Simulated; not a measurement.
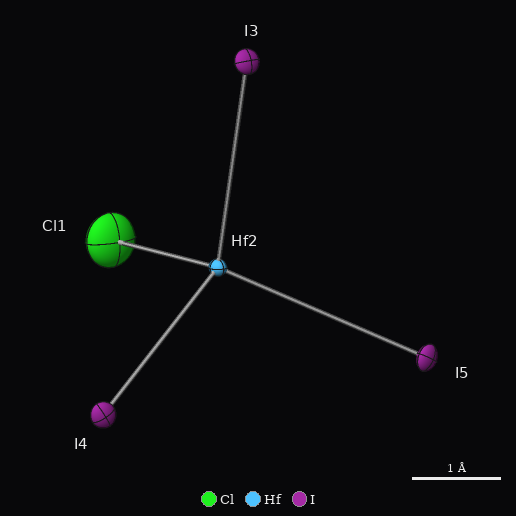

Displacement ellipsoids at the 50 % level, enlarged 3 times, from the internal vibrations of the free molecule (harmonic, no overall translation or rotation; no half-axis is drawn under 0.075 Å). Charge 0, singlet. Vibrations computed with RKS PBE0-D4/def2-TZVP, core potentials on Hf, I. Temperature: 0 K (zero-point motion alone).

List U_eq and the three principal root-mean-square amplitudes for each kind of atom.

```
      atom  U_eq (Å²)   rms amplitudes (Å)
       Cl1     0.0037  0.043, 0.068, 0.068
       Hf2    0.00057  0.022, 0.022, 0.027
I3, I4, I5    0.00090  0.021, 0.032, 0.035
```

The PBE0-D4/def2-TZVP vibrational analysis behind this (5 atoms in its input) needed 2 min on 4 threads of Arm Neoverse V2. The host was shared, so the time is rough. The program was a development build.
